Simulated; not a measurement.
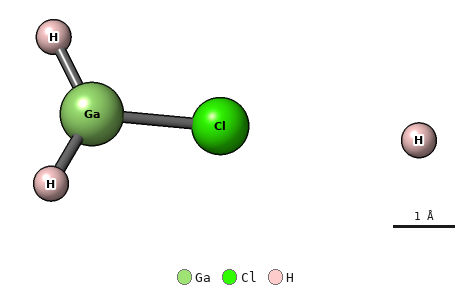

Fig. 1: The structure as given in the input (ball-and-stick view, seen at a tilt). Sticks mark near contacts. Bond lengths as drawn: Cl–Ga 2.16 Å and Ga–H 1.56 Å.

# Run report: GaH$_{3}$Cl, nudged elastic band

System: GaH$_{3}$Cl, multiplicity 2.
Method: UKS PBE0-D4/def2-SVP.

It belongs to a series of runs on one base structure; here: band between the two ends.

Input
```yaml
crystal:
  periodic: [false, false, false]
  atoms:
    - { symbol: Ga, position_ang: [0.004454, 0.000366, -0.248888] }
    - { symbol: Cl, position_ang: [0.027136, -0.002404, 1.907959] }
    - { symbol: H, position_ang: [1.407218, 0.000296, -0.927744] }
    - { symbol: H, position_ang: [-1.412241, 0.000307, -0.898155] }
    - { symbol: H, position_ang: [-0.026567, 0.001435, 5.246828] }
magnetization:
  spin_polarized: true
  initial_magnetization: 1
basis:
  gaussian: { orbitals: def2-SVP }
hamiltonian:
  xc: pbe0
  dispersion: d4
neb:
  order_check: false
  images: 9
  f_tol: 0.05
  max_iterations: 50
  final_atoms:
    - { symbol: Ga, position_ang: [-0.00060571, 0.00013746, -0.44350207] }
    - { symbol: Cl, position_ang: [0.00108438, -0.00040903, 3.36058152] }
    - { symbol: H, position_ang: [1.38195171, 0.00023418, -1.24344922] }
    - { symbol: H, position_ang: [-1.38382705, 0.00024151, -1.24230177] }
    - { symbol: H, position_ang: [0.00139666, -0.00020412, 4.64867153] }
  initial_path:
    images:
      - { positions_ang: [[0.004454, 0.000366, -0.248888], [0.027136, -0.002404, 1.907959], [1.407218, 0.000296, -0.927744], [-1.412241, 0.000307, -0.898155], [-0.026567, 0.001435, 5.246828]] }
      - { positions_ang: [[0.00355389, 0.00029716, -0.1991104], [0.0217223, -0.00192952, 2.0243672], [1.3976779, 0.0002434, -0.89920765], [-1.4017293, 0.00025444, -0.87551154], [-0.0212248, 0.00113452, 5.0294624]] }
      - { positions_ang: [[0.00265379, 0.00022831, -0.1493328], [0.01630861, -0.00145504, 2.1407754], [1.3881378, 0.0001908, -0.87067131], [-1.3912176, 0.00020189, -0.85286809], [-0.0158826, 0.00083404, 4.8120968]] }
      - { positions_ang: [[0.00175368, 0.00015947, -0.0995552], [0.01089491, -0.00098056, 2.2571836], [1.3785977, 0.0001382, -0.84213496], [-1.38070589, 0.00014933, -0.83022463], [-0.0105404, 0.00053356, 4.5947312]] }
      - { positions_ang: [[0.00085357, 9.063e-05, -0.0497776], [0.00548121, -0.00050608, 2.3735918], [1.3690576, 8.56e-05, -0.81359862], [-1.37019419, 9.678e-05, -0.80758118], [-0.00519819, 0.00023308, 4.3773656]] }
      - { positions_ang: [[-4.654e-05, 2.178e-05, 0.0], [6.751e-05, -3.16e-05, 2.49], [1.35951751, 3.3e-05, -0.78506227], [-1.35968249, 4.422e-05, -0.78493772], [0.00014401, -6.741e-05, 4.16]] }
      - { positions_ang: [[-0.00015837, 4.492e-05, -0.08870041], [0.00027089, -0.00010709, 2.6641163], [1.36400435, 7.324e-05, -0.87673966], [-1.3645114, 8.368e-05, -0.87641053], [0.00039454, -9.475e-05, 4.2577343]] }
      - { positions_ang: [[-0.0002702, 6.805e-05, -0.17740083], [0.00047426, -0.00018257, 2.83823261], [1.36849119, 0.00011347, -0.96841705], [-1.36934031, 0.00012314, -0.96788334], [0.00064507, -0.00012209, 4.35546861]] }
      - { positions_ang: [[-0.00038204, 9.119e-05, -0.26610124], [0.00067764, -0.00025806, 3.01234891], [1.37297803, 0.00015371, -1.06009444], [-1.37416922, 0.0001626, -1.05935615], [0.0008956, -0.00014943, 4.45320292]] }
      - { positions_ang: [[-0.00049387, 0.00011433, -0.35480165], [0.00088101, -0.00033355, 3.18646522], [1.37746487, 0.00019394, -1.15177183], [-1.37899814, 0.00020205, -1.15082896], [0.00114613, -0.00017677, 4.55093722]] }
      - { positions_ang: [[-0.00060571, 0.00013746, -0.44350207], [0.00108438, -0.00040903, 3.36058152], [1.38195171, 0.00023418, -1.24344922], [-1.38382705, 0.00024151, -1.24230177], [0.00139666, -0.00020412, 4.64867153]] }
```

Launch command:
```bash
dft run input.yaml --threads 1 --pin off --max-ram 2048MiB --backend cpu --events-out ev --progress --plain --runs-dir out
```

Log
```
Engine: dft, x86_64-unknown-linux-gnu
Functional definition: PBE0
  parameter a = 0.25
  parameter kappa = 0.804
  parameter beta = 0.06672455060314922
  exchange = (1 - a)*pbe_x(kappa = kappa, mu = beta*pi^2/3) + a*exact_x
  correlation = pbe_c(beta = beta)
672 factors; integrals over basis functions are off by at most 5.4e-4 eV
mean field evaluation 1: about -64925.3487 eV, gradient 1.5e1 eV
mean field evaluation 2: about -64925.1666 eV, gradient 1.9e1 eV
mean field evaluation 4: about -64926.1874 eV, gradient 1.7e-1 eV
mean field evaluation 8: about -64926.1918 eV, gradient 6.6e-3 eV
mean field -64926.19179247 eV, -2385.9935398199 hartree, gradient 7.5e-5 eV, S^2 0.750008; 0 other end points of the search recorded, 0 dependent functions left out
the calculation of the forces begins
reference -64926.19182748 eV, -2385.9935411064 hartree; 26, 25 occupied and 39, 40 virtual orbitals, 672 factors
676 factors; integrals over basis functions are off by at most 8.8e-4 eV
mean field evaluation 16: about -64925.4960 eV, gradient 1.3e1 eV
mean field -64925.94884971 eV, -2385.9846118380 hartree, gradient 1.1e-5 eV, S^2 0.751855; 0 other end points of the search recorded, 0 dependent functions left out
[... from here on the field's lines of each further geometry are left out, up to the last ...]
NEB iter   1: max|band force component| = 3.283e0 eV/Å  barrier→ = 0.8724 eV  barrier← = 0.6135 eV  Δτ_max = 0.1913 Å  (303 SCF iters)
NEB iter   2: max|band force component| = 1.797e0 eV/Å  barrier→ = 0.6312 eV  barrier← = 0.3722 eV  Δτ_max = 0.2000 Å  (272 SCF iters)
NEB iter   3: max|band force component| = 7.779e0 eV/Å  barrier→ = 1.0014 eV  barrier← = 0.7425 eV  Δτ_max = 0.0991 Å  (257 SCF iters)
NEB iter   4: max|band force component| = 1.098e0 eV/Å  barrier→ = 0.6678 eV  barrier← = 0.4089 eV  Δτ_max = 0.0684 Å  (262 SCF iters)
NEB iter   5: max|band force component| = 4.511e-1 eV/Å  barrier→ = 0.6633 eV  barrier← = 0.4044 eV  CI = image 5  Δτ_max = 0.0219 Å  (239 SCF iters)
NEB iter   6: max|band force component| = 1.022e-1 eV/Å  barrier→ = 0.6671 eV  barrier← = 0.4081 eV  CI = image 5  Δτ_max = 0.0075 Å  (243 SCF iters)
the calculation of the forces begins
reference -64925.93980563 eV, -2385.9842794742 hartree; 26, 25 occupied and 39, 40 virtual orbitals, 676 factors
676 factors; integrals over basis functions are off by at most 7.7e-4 eV
mean field evaluation 640: about -64925.5247 eV, gradient 9.2e-5 eV
mean field -64925.52469094 eV, -2385.9690242908 hartree, gradient 1.2e-5 eV, S^2 0.761448; 3 other end points of the search recorded, 0 dependent functions left out
the calculation of the forces begins
reference -64925.52472378 eV, -2385.9690254977 hartree; 26, 25 occupied and 39, 40 virtual orbitals, 676 factors
NEB iter   7: max|band force component| = 8.355e-3 eV/Å  barrier→ = 0.6671 eV  barrier← = 0.4081 eV  CI = image 5  Δτ_max = 0.0000 Å  (493 SCF iters)
```

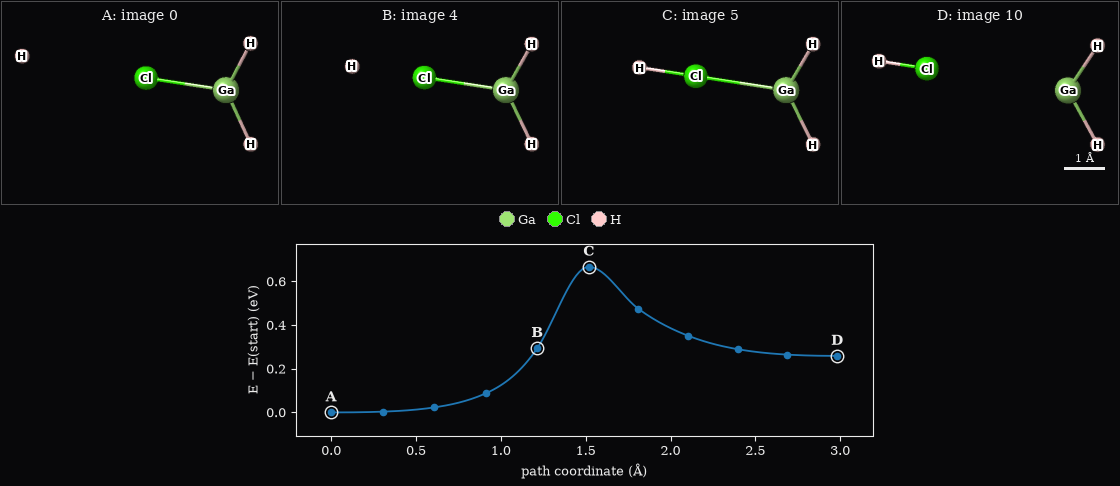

Fig. 2: Images of the last band (counted from 0; ball-and-stick, seen at a tilt) above the energy along the path; the line is a cubic interpolation that uses the forces. The highest image is number 5, 0.667 eV above the start and 0.408 eV above the end (the climbing image); the end lies 0.259 eV above the start. The path is 2.98 Å long. The band converged in 7 iterations.

```
Total energy: -64925.58540203 eV, -2385.9712553821 hartree
Atom 0 at    -0.000327     0.000058     0.027426 Å, force     0.000412     0.000037    -0.003426 eV/Å
Atom 1 at    -0.000206     0.000019     2.463427 Å, force    -0.000219     0.000051    -0.000874 eV/Å
Atom 2 at     1.402972     0.000007    -0.697126 Å, force    -0.002957    -0.000024     0.001752 eV/Å
Atom 3 at    -1.402970     0.000019    -0.698417 Å, force     0.002789    -0.000024     0.002116 eV/Å
Atom 4 at     0.000532    -0.000102     3.984689 Å, force    -0.000023    -0.000041     0.000433 eV/Å
Dipole moment:    -0.000063     0.000003    -0.204626 e Å
this run last wrote the band of iteration 7 to [file]
```

The last band as extended XYZ (Å, eV, eV/Å)
```
5
Properties=species:S:1:pos:R:3:forces:R:3 image=0 energy=-64926.25243
Ga    0.0045    0.0004   -0.2489    0.0000  -0.0032   0.0023
Cl    0.0271   -0.0024    1.9080    0.0000   0.0008  -0.0080
H     1.4072    0.0003   -0.9277    0.0068   0.0012   0.0028
H    -1.4122    0.0003   -0.8982   -0.0068   0.0012   0.0029
H    -0.0266    0.0014    5.2468    0.0000   0.0000   0.0000
5
Properties=species:S:1:pos:R:3:forces:R:3 image=1 energy=-64926.24895
Ga    0.0032   -0.0001   -0.1835    0.0005   0.0000  -0.0058
Cl    0.0200   -0.0019    1.9728    0.0001   0.0000  -0.0059
H     1.4104    0.0004   -0.8530    0.0000   0.0000  -0.0072
H    -1.4139    0.0004   -0.8318   -0.0002   0.0000  -0.0065
H    -0.0197    0.0012    4.9755   -0.0004   0.0000   0.0253
5
Properties=species:S:1:pos:R:3:forces:R:3 image=2 energy=-64926.22951
Ga    0.0014   -0.0001   -0.1193    0.0015  -0.0001  -0.0263
Cl    0.0084   -0.0009    2.0357   -0.0002  -0.0001  -0.0251
H     1.4146    0.0002   -0.7742    0.0006   0.0001  -0.0266
H    -1.4153    0.0002   -0.7667   -0.0012   0.0001  -0.0249
H    -0.0090    0.0006    4.7045   -0.0007   0.0001   0.1029
5
Properties=species:S:1:pos:R:3:forces:R:3 image=3 energy=-64926.16514
Ga    0.0002    0.0000   -0.0519    0.0011  -0.0001  -0.0933
Cl    0.0008   -0.0001    2.1029   -0.0004   0.0000  -0.1437
H     1.4145    0.0000   -0.7019    0.0172   0.0000  -0.0349
H    -1.4140    0.0000   -0.7021   -0.0176   0.0000  -0.0341
H    -0.0015    0.0001    4.4331   -0.0003   0.0000   0.3061
5
Properties=species:S:1:pos:R:3:forces:R:3 image=4 energy=-64925.95801
Ga   -0.0002    0.0000    0.0272    0.0006  -0.0001  -0.0004
Cl   -0.0003    0.0000    2.2267   -0.0009   0.0001  -0.9786
H     1.3999    0.0000   -0.6721   -0.0125   0.0000   0.1031
H    -1.3998    0.0000   -0.6732    0.0125   0.0000   0.1041
H     0.0004   -0.0001    4.1714    0.0003   0.0000   0.7718
5
Properties=species:S:1:pos:R:3:forces:R:3 image=5 energy=-64925.58537
Ga   -0.0003    0.0001    0.0274    0.0004   0.0000  -0.0034
Cl   -0.0002    0.0000    2.4634   -0.0002   0.0001  -0.0009
H     1.4030    0.0000   -0.6971   -0.0030   0.0000   0.0018
H    -1.4030    0.0000   -0.6984    0.0028   0.0000   0.0021
H     0.0005   -0.0001    3.9847    0.0000   0.0000   0.0004
5
Properties=species:S:1:pos:R:3:forces:R:3 image=6 energy=-64925.77808
Ga   -0.0001   -0.0007   -0.0669   -0.0051  -0.0023  -0.1847
Cl    0.0004   -0.0004    2.7019   -0.0001  -0.0008   0.4843
H     1.4114    0.0004   -0.7920    0.0233   0.0011  -0.1992
H    -1.4121    0.0004   -0.7921   -0.0182   0.0011  -0.1965
H     0.0004    0.0003    4.0291    0.0001   0.0009   0.0960
5
Properties=species:S:1:pos:R:3:forces:R:3 image=7 energy=-64925.90119
Ga    0.0033   -0.0006   -0.1518   -0.0020  -0.0015  -0.0882
Cl    0.0014   -0.0006    2.8742    0.0000  -0.0002   0.1787
H     1.4020    0.0005   -0.9152   -0.0087   0.0007  -0.1209
H    -1.4027    0.0005   -0.9022    0.0113   0.0007  -0.1182
H    -0.0039    0.0003    4.1750   -0.0006   0.0004   0.1486
5
Properties=species:S:1:pos:R:3:forces:R:3 image=8 energy=-64925.96293
Ga    0.0032   -0.0002   -0.2409    0.0011  -0.0004  -0.0421
Cl    0.0009   -0.0005    3.0377    0.0003   0.0000   0.0676
H     1.3902    0.0003   -1.0304   -0.0051   0.0002  -0.0529
H    -1.3912    0.0003   -1.0172    0.0042   0.0002  -0.0528
H    -0.0030    0.0001    4.3308   -0.0005   0.0000   0.0803
5
Properties=species:S:1:pos:R:3:forces:R:3 image=9 energy=-64925.98772
Ga    0.0006    0.0000   -0.3392    0.0005  -0.0001  -0.0151
Cl    0.0007   -0.0003    3.1994    0.0001   0.0000   0.0226
H     1.3838    0.0002   -1.1371   -0.0007   0.0000  -0.0167
H    -1.3853    0.0002   -1.1324    0.0002   0.0000  -0.0169
H     0.0002   -0.0002    4.4892   -0.0001   0.0000   0.0261
5
Properties=species:S:1:pos:R:3:forces:R:3 image=10 energy=-64925.99348
Ga   -0.0006    0.0001   -0.4435    0.0000   0.0000   0.0027
Cl    0.0011   -0.0004    3.3606    0.0000   0.0000   0.0025
H     1.3820    0.0002   -1.2434   -0.0038   0.0000  -0.0016
H    -1.3838    0.0002   -1.2423    0.0038   0.0000  -0.0016
H     0.0014   -0.0002    4.6487    0.0000   0.0000  -0.0020
```

Key numbers

- outcome: converged
- highest image above the start: 0.667 eV
- highest image above the end: 0.408 eV
- hardware: 1 thread of AMD EPYC (Zen 3), 192 GiB of memory available, shared host
- wall time: 5.4 min
- peak memory: 0.19 GiB

Remarks

Whether the highest image is a saddle point, and of what order, was not checked.
